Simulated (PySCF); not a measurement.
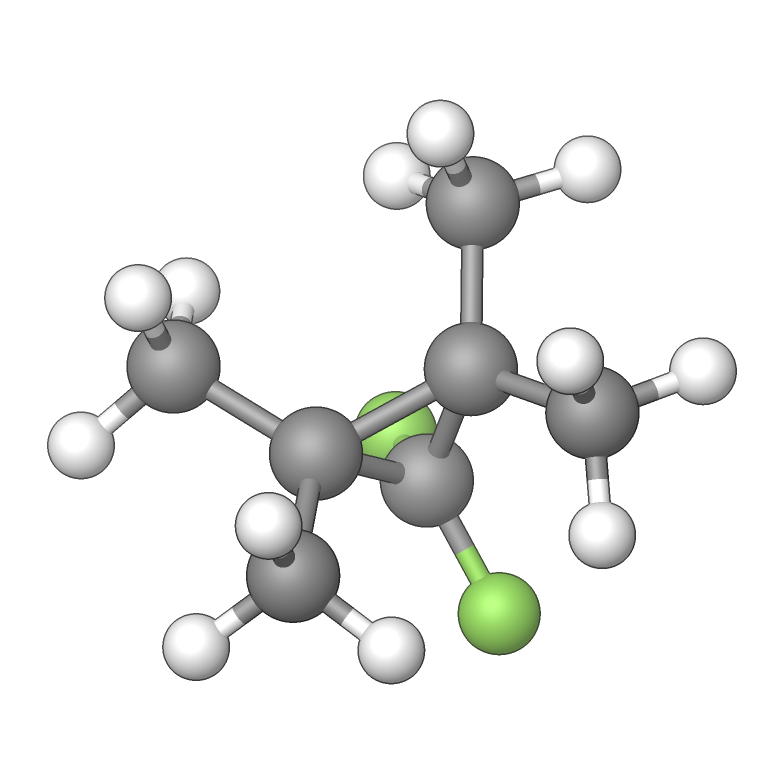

Colours: carbon grey, fluorine green, hydrogen white.

The geometry was computed by an optimisation with PBE0-D3(BJ)/def2-SVP. No frequency run is at hand to confirm it as a minimum.

### What is the molecular formula?

C₇H₁₂F₂, 21 atoms: 7 carbon, 12 hydrogen and 2 fluorine.

### Does it have rings?

Independent rings (smallest set): 1 of 3 members.

### Count the bonded pairs by element.

12 C–H, 7 C–C, 2 C–F.

### Name functional groups in it.

Among them: C–F bond.

Cost: the PBE0-D3(BJ)/def2-SVP geometry optimisation behind this (21 atoms in its input) needed 2.7 min of wall time on one thread (processor not recorded).
